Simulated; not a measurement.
Geometry relaxation, with input and output: C$_{2}$H$_{6}$AlCl (charge +1)

C$_{2}$H$_{6}$AlCl, charge +1, multiplicity 2, computed with HF/STO-3G, UHF.

The geometry was optimised with HF/STO-3G.

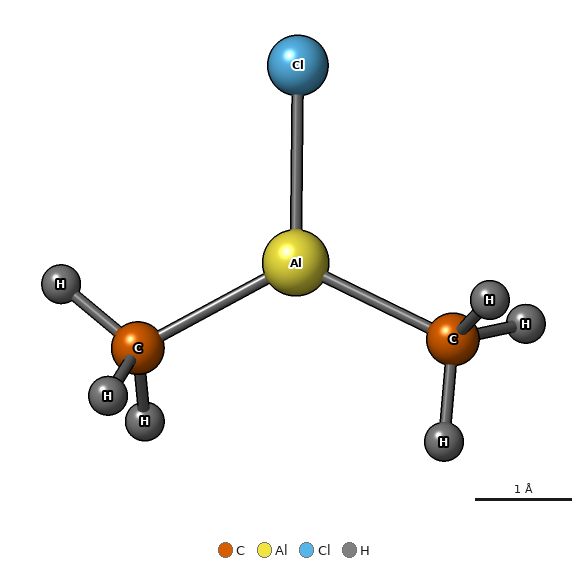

*The structure as given in the input (ball-and-stick view, seen at a tilt). Sticks mark near contacts.*

Results in brief:

- outcome: converged
- total energy: −771.760497 hartree
- basis functions: 34
- largest force: 0.002 eV/Å
- ⟨S²⟩: 0.751
- SCF solution under orbital rotations: stable
- hardware: 1 thread of Arm Neoverse V1, 24 GiB of memory available, shared host
- wall time: 9.6 s
- peak memory: 0.1 GiB

Input file:
```yaml
crystal:
  periodic: [false, false, false]
  atoms:
    - {symbol: C, position_ang: [-0.503002, 1.320767, -0.961651]}
    - {symbol: Al, position_ang: [-0.242962, -0.433056, -0.310474]}
    - {symbol: C, position_ang: [0.721536, -0.916634, 1.239630]}
    - {symbol: Cl, position_ang: [-1.096187, -1.990052, -1.397778]}
    - {symbol: H, position_ang: [-1.101212, 1.350203, -1.862272]}
    - {symbol: H, position_ang: [-0.997430, 1.943181, -0.225985]}
    - {symbol: H, position_ang: [0.442110, 1.799289, -1.187261]}
    - {symbol: H, position_ang: [0.096668, -1.441691, 1.951133]}
    - {symbol: H, position_ang: [1.133410, -0.054852, 1.748413]}
    - {symbol: H, position_ang: [1.547170, -1.577155, 1.006346]}
basis:
  gaussian:
    orbitals: STO-3G
total_charge: 1
magnetization:
  spin_polarized: true
  initial_magnetization: 1
hamiltonian:
  xc: hf
relax: {}
```

Command:
```bash
dft run job.yaml --threads 1 --pin off --max-ram 3480MiB --events-out events.jsonl --progress --plain --runs-dir runs
```

The program's output:
```
The last accepted step is kept in runs//last_step.txt (removed where the run ends without a failure and the disk answers)
Functional definition: HF
  name "HF"
  exchange = exact_x
  correlation = 0
451 factors; integrals over basis functions are off by at most 9.3e-6 eV
mean field evaluation 1: about -20997.5871 eV, gradient 1.4e1 eV
mean field evaluation 2: about -20997.6301 eV, gradient 1.4e1 eV
mean field evaluation 4: about -20999.8158 eV, gradient 1.3e0 eV
mean field evaluation 8: about -20999.8494 eV, gradient 9.8e-3 eV
mean field evaluation 16: about -20999.5376 eV, gradient 1.9e0 eV
mean field evaluation 32: about -20997.8525 eV, gradient 1.0e1 eV
mean field evaluation 64: about -20997.5943 eV, gradient 1.0e1 eV
mean field evaluation 96: about -20999.8585 eV, gradient 8.8e-1 eV
mean field evaluation 128: about -20999.7820 eV, gradient 3.5e-1 eV
mean field evaluation 160: about -20999.8528 eV, gradient 3.0e-1 eV
mean field evaluation 192: about -20998.3191 eV, gradient 6.5e-1 eV
mean field -20999.87846995 eV, -771.7312995418 hartree, gradient 5.4e-6 eV, S^2 0.754765; 4 other end points of the search recorded, 0 dependent functions left out
the calculation of the forces begins
reference -20999.87846995 eV, -771.7312995418 hartree; 24, 23 occupied and 10, 11 virtual orbitals, 451 factors
relax step   1: F+E_penalty+E_count = -20999.87846995 eV  Δ(F+E_penalty+E_count) = +0.000e0 eV  max|allowed force component| = 3.252e0 eV/Å  Δτ_max = 0.0000 Å  (336 SCF iters, accepted)
these checks for a lower state are left out or cut short: starts, cluster_reference, orbital_swaps, neighbouring_geometries, increment
451 factors; integrals over basis functions are off by at most 1.1e-5 eV
mean field evaluation 224: about -21000.4193 eV, gradient 7.5e-6 eV
mean field -21000.41931788 eV, -771.7511753367 hartree, gradient 7.4e-6 eV, S^2 0.750986; 1 other end points of the search recorded, 0 dependent functions left out
the calculation of the forces begins
reference -21000.41931788 eV, -771.7511753367 hartree; 24, 23 occupied and 10, 11 virtual orbitals, 451 factors
relax step   2: F+E_penalty+E_count = -21000.41931788 eV  Δ(F+E_penalty+E_count) = -5.408e-1 eV  max|allowed force component| = 1.572e0 eV/Å  Δτ_max = 0.1924 Å  (51 SCF iters, accepted)
these checks for a lower state are left out or cut short: starts, cluster_reference, orbital_swaps, neighbouring_geometries, increment
451 factors; integrals over basis functions are off by at most 1.1e-5 eV
mean field -21000.63614686 eV, -771.7591436546 hartree, gradient 4.0e-7 eV, S^2 0.750641; 0 other end points of the search recorded, 0 dependent functions left out
the calculation of the forces begins
reference -21000.63614686 eV, -771.7591436546 hartree; 24, 23 occupied and 10, 11 virtual orbitals, 451 factors
relax step   3: F+E_penalty+E_count = -21000.63614686 eV  Δ(F+E_penalty+E_count) = -2.168e-1 eV  max|allowed force component| = 3.980e-1 eV/Å  Δτ_max = 0.1942 Å  (76 SCF iters, accepted)
these checks for a lower state are left out or cut short: starts, cluster_reference, orbital_swaps, neighbouring_geometries, increment
451 factors; integrals over basis functions are off by at most 1.6e-5 eV
mean field evaluation 256: about -21000.6688 eV, gradient 1.5e-5 eV
mean field -21000.66881322 eV, -771.7603441211 hartree, gradient 3.3e-7 eV, S^2 0.750585; 0 other end points of the search recorded, 0 dependent functions left out
the calculation of the forces begins
reference -21000.66881322 eV, -771.7603441211 hartree; 24, 23 occupied and 10, 11 virtual orbitals, 451 factors
relax step   4: F+E_penalty+E_count = -21000.66881322 eV  Δ(F+E_penalty+E_count) = -3.267e-2 eV  max|allowed force component| = 2.077e-1 eV/Å  Δτ_max = 0.1005 Å  (73 SCF iters, accepted)
these checks for a lower state are left out or cut short: starts, cluster_reference, orbital_swaps, neighbouring_geometries, increment
451 factors; integrals over basis functions are off by at most 1.7e-5 eV
mean field -21000.67262564 eV, -771.7604842250 hartree, gradient 8.8e-6 eV, S^2 0.750571; 0 other end points of the search recorded, 0 dependent functions left out
the calculation of the forces begins
reference -21000.67262564 eV, -771.7604842250 hartree; 24, 23 occupied and 10, 11 virtual orbitals, 451 factors
relax step   5: F+E_penalty+E_count = -21000.67262564 eV  Δ(F+E_penalty+E_count) = -3.812e-3 eV  max|allowed force component| = 4.404e-2 eV/Å  Δτ_max = 0.0188 Å  (40 SCF iters, accepted)
these checks for a lower state are left out or cut short: starts, cluster_reference, orbital_swaps, neighbouring_geometries, increment
451 factors; integrals over basis functions are off by at most 1.7e-5 eV
mean field -21000.67294054 eV, -771.7604957975 hartree, gradient 1.6e-7 eV, S^2 0.750572; 0 other end points of the search recorded, 0 dependent functions left out
the calculation of the forces begins
reference -21000.67294054 eV, -771.7604957975 hartree; 24, 23 occupied and 10, 11 virtual orbitals, 451 factors
relax step   6: F+E_penalty+E_count = -21000.67294054 eV  Δ(F+E_penalty+E_count) = -3.149e-4 eV  max|allowed force component| = 1.119e-2 eV/Å  Δτ_max = 0.0152 Å  (68 SCF iters, accepted)
these checks for a lower state are left out or cut short: starts, cluster_reference, orbital_swaps, neighbouring_geometries, increment
451 factors; integrals over basis functions are off by at most 1.7e-5 eV
mean field evaluation 288: about -21000.6730 eV, gradient 1.5e-5 eV
mean field -21000.67296030 eV, -771.7604965237 hartree, gradient 1.3e-7 eV, S^2 0.750572; 0 other end points of the search recorded, 0 dependent functions left out
the calculation of the forces begins
reference -21000.67296030 eV, -771.7604965237 hartree; 24, 23 occupied and 10, 11 virtual orbitals, 451 factors
relax step   7: F+E_penalty+E_count = -21000.67296030 eV  Δ(F+E_penalty+E_count) = -1.976e-5 eV  max|allowed force component| = 1.916e-3 eV/Å  Δτ_max = 0.0018 Å  (69 SCF iters, accepted)
451 factors; integrals over basis functions are off by at most 1.7e-5 eV
mean field evaluation 320: about -21000.6158 eV, gradient 1.2e-1 eV
mean field evaluation 352: about -21000.6303 eV, gradient 6.1e-1 eV
mean field evaluation 384: about -21000.6275 eV, gradient 2.2e-1 eV
```

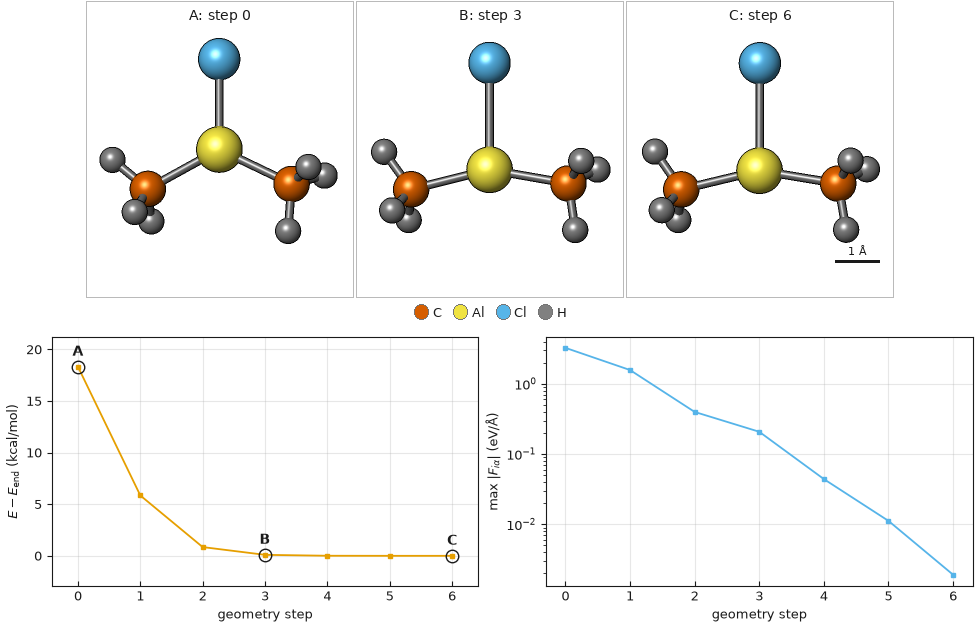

*Frames of the relaxation (ball-and-stick view, seen at a tilt) above the curves, on which the letters mark them (the first geometry is step 0 here and step 1 in the log).*

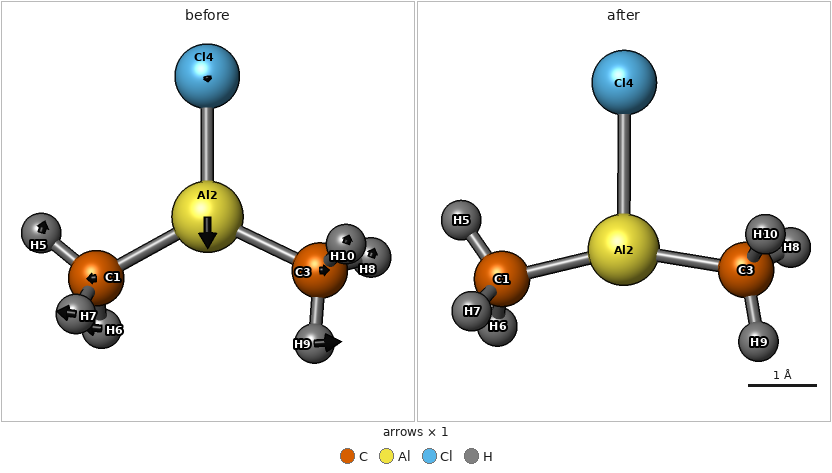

*Before (left) and after (right) the relaxation, at one scale (ball-and-stick view, seen at a tilt). The black arrows give the displacements, at true length.*

The energy falls by 18.3 kcal/mol in 6 geometry steps. Largest force component: 3.3 eV/Å at the start, 0.0019 eV/Å at the end. The largest move after the best rigid fit is that of Al2, 0.49 Å. Largest moves by element: Al 0.49 Å, H 0.42 Å, C 0.15 Å, Cl 0.10 Å. Among the contacts that change: Al2–Cl4 2.082 → 2.477 Å, Al2–C3 1.889 → 1.875 Å, C1–Al2 1.889 → 1.876 Å. Among the angles that change: C1–Al2–C3 126.2° → 157.5°, C3–Al2–Cl4 116.5° → 100.4°, C1–Al2–Cl4 117.3° → 102.1°. (Atoms are counted from 1 in the order of the input.)

```
mean field -21000.67296030 eV, -771.7604965237 hartree, gradient 6.2e-6 eV, S^2 0.750572; 4 other end points of the search recorded, 0 dependent functions left out
the calculation of the forces begins
reference -21000.67296030 eV, -771.7604965237 hartree; 24, 23 occupied and 10, 11 virtual orbitals, 451 factors
Total energy: -21000.67296030 eV, -771.7604965237 hartree
Atom 0 at    -0.556595     1.427741    -1.059310 Å, force     0.000692    -0.000738     0.001704 eV/Å
Atom 1 at    -0.041399    -0.069039    -0.053042 Å, force    -0.000133    -0.000887    -0.000394 eV/Å
Atom 2 at     0.775884    -1.022285     1.339046 Å, force    -0.000597     0.001916    -0.000424 eV/Å
Atom 3 at    -1.049228    -1.930822    -1.338471 Å, force     0.000394     0.000145     0.000006 eV/Å
Atom 4 at    -1.160271     1.169240    -1.919830 Å, force    -0.000438     0.000054    -0.000146 eV/Å
Atom 5 at    -1.129153     2.114923    -0.446843 Å, force     0.000216     0.000393    -0.000293 eV/Å
Atom 6 at     0.316989     1.961860    -1.415359 Å, force    -0.000202     0.000151    -0.000528 eV/Å
Atom 7 at     0.050426    -1.586031     1.913800 Å, force    -0.000268    -0.000225     0.000296 eV/Å
Atom 8 at     1.279654    -0.344742     2.017822 Å, force    -0.000030    -0.000528    -0.000022 eV/Å
Atom 9 at     1.513793    -1.720845     0.962288 Å, force     0.000364    -0.000282    -0.000198 eV/Å
Dipole moment:     0.123080     0.233200     0.156395 e Å
```

Trajectory as extended XYZ (Å, eV, eV/Å), 7 frames, from step=1 to step=7:
```
10
Properties=species:S:1:pos:R:3:forces:R:3 step=1 energy=-20999.87847
C    -0.5030    1.3208   -0.9617   -0.4915   0.0096  -0.7581
Al   -0.2430   -0.4331   -0.3105    1.7858   3.2516   2.2772
C     0.7215   -0.9166    1.2396   -0.0089  -0.9396   0.1208
Cl   -1.0962   -1.9901   -1.3978   -1.1926  -2.1833  -1.5192
H    -1.1012    1.3502   -1.8623   -0.0547   0.0827  -0.0930
H    -0.9974    1.9432   -0.2260   -0.0534  -0.1961   0.2153
H     0.4421    1.7993   -1.1873    0.1893  -0.2157   0.0514
H     0.0967   -1.4417    1.9511   -0.1068  -0.0262   0.0477
H     1.1334   -0.0549    1.7484   -0.1494   0.2607  -0.2668
H     1.5472   -1.5772    1.0063    0.0822  -0.0438  -0.0754
10
Properties=species:S:1:pos:R:3:forces:R:3 step=2 energy=-21000.41932
C    -0.5440    1.3798   -1.0332    0.0260  -0.7160   0.1420
Al   -0.1637   -0.2899   -0.2093    0.8580   1.5717   1.0927
C     0.7529   -0.9946    1.2990   -0.3944   0.0207  -0.6084
Cl   -1.0776   -1.9606   -1.3737   -0.6022  -1.0982  -0.7678
H    -1.1486    1.3463   -1.9341    0.0919  -0.0829   0.1512
H    -1.0522    1.9984   -0.3016    0.0155   0.1167  -0.0991
H     0.4024    1.8523   -1.2724   -0.0807   0.1232  -0.0332
H     0.0952   -1.5256    1.9804    0.0608   0.0818  -0.0639
H     1.1725   -0.1435    1.8210    0.0967  -0.1112   0.1645
H     1.5633   -1.6628    1.0240   -0.0717   0.0942   0.0222
10
Properties=species:S:1:pos:R:3:forces:R:3 step=3 energy=-21000.63615
C    -0.5563    1.4156   -1.0572   -0.0096  -0.1964   0.0264
Al   -0.0911   -0.1596   -0.1165    0.2401   0.3980   0.3113
C     0.7724   -1.0199    1.3326   -0.0273   0.3619  -0.0938
Cl   -1.0787   -1.9632   -1.3752   -0.0798  -0.1506  -0.1012
H    -1.1658    1.2458   -1.9460    0.2272   0.0445   0.3364
H    -1.0980    2.0865   -0.3931    0.0107  -0.1353  -0.1495
H     0.3494    1.9385   -1.3579   -0.1510  -0.1142  -0.0369
H     0.0765   -1.5740    1.9555    0.0424   0.0809  -0.0683
H     1.2501   -0.2586    1.9567   -0.1842  -0.3804  -0.2281
H     1.5417   -1.7110    1.0010   -0.0685   0.0914   0.0038
10
Properties=species:S:1:pos:R:3:forces:R:3 step=4 energy=-21000.66881
C    -0.5587    1.4275   -1.0627   -0.0041  -0.0608   0.0076
Al   -0.0496   -0.0849   -0.0636    0.0380   0.0404   0.0523
C     0.7769   -1.0279    1.3408    0.0196   0.2077   0.0014
Cl   -1.0565   -1.9302   -1.3465   -0.0178  -0.0377  -0.0225
H    -1.1635    1.1863   -1.9327    0.1119   0.0214   0.1654
H    -1.1283    2.1100   -0.4381    0.0503  -0.0521  -0.0821
H     0.3239    1.9600   -1.4061   -0.0989  -0.0363   0.0186
H     0.0573   -1.5889    1.9283    0.0367   0.0476  -0.0460
H     1.2759   -0.3262    2.0066   -0.0858  -0.1855  -0.1053
H     1.5228   -1.7257    0.9740   -0.0497   0.0554   0.0104
10
Properties=species:S:1:pos:R:3:forces:R:3 step=5 energy=-21000.67263
C    -0.5558    1.4284   -1.0583   -0.0035  -0.0440   0.0002
Al   -0.0437   -0.0738   -0.0560    0.0038   0.0106   0.0041
C     0.7767   -1.0213    1.3398   -0.0249   0.0022  -0.0375
Cl   -1.0564   -1.9394   -1.3462    0.0177   0.0302   0.0225
H    -1.1582    1.1728   -1.9208    0.0036   0.0079   0.0046
H    -1.1291    2.1135   -0.4440    0.0043  -0.0014  -0.0022
H     0.3193    1.9624   -1.4109   -0.0045  -0.0012   0.0030
H     0.0519   -1.5836    1.9170    0.0125  -0.0011  -0.0014
H     1.2796   -0.3394    2.0152   -0.0029  -0.0036  -0.0040
H     1.5157   -1.7196    0.9643   -0.0061   0.0004   0.0107
10
Properties=species:S:1:pos:R:3:forces:R:3 step=6 energy=-21000.67294
C    -0.5568    1.4277   -1.0596    0.0071  -0.0007   0.0112
Al   -0.0409   -0.0681   -0.0524   -0.0050  -0.0089  -0.0067
C     0.7758   -1.0227    1.3389   -0.0020   0.0061  -0.0032
Cl   -1.0489   -1.9298   -1.3371   -0.0016  -0.0029  -0.0026
H    -1.1596    1.1689   -1.9205   -0.0038  -0.0031  -0.0046
H    -1.1299    2.1144   -0.4474   -0.0054   0.0060   0.0015
H     0.3167    1.9622   -1.4147    0.0043   0.0046  -0.0053
H     0.0504   -1.5861    1.9137   -0.0033  -0.0011   0.0017
H     1.2797   -0.3451    2.0172    0.0070   0.0017   0.0105
H     1.5134   -1.7214    0.9620    0.0027  -0.0017  -0.0024
10
Properties=species:S:1:pos:R:3:forces:R:3 step=7 energy=-21000.67296
C    -0.5566    1.4277   -1.0593    0.0007  -0.0007   0.0017
Al   -0.0414   -0.0690   -0.0530   -0.0001  -0.0009  -0.0004
C     0.7759   -1.0223    1.3390   -0.0006   0.0019  -0.0004
Cl   -1.0492   -1.9308   -1.3385    0.0004   0.0001   0.0000
H    -1.1603    1.1692   -1.9198   -0.0004   0.0001  -0.0001
H    -1.1292    2.1149   -0.4468    0.0002   0.0004  -0.0003
H     0.3170    1.9619   -1.4154   -0.0002   0.0002  -0.0005
H     0.0504   -1.5860    1.9138   -0.0003  -0.0002   0.0003
H     1.2797   -0.3447    2.0178    0.0000  -0.0005   0.0000
H     1.5138   -1.7208    0.9623    0.0004  -0.0003  -0.0002
```
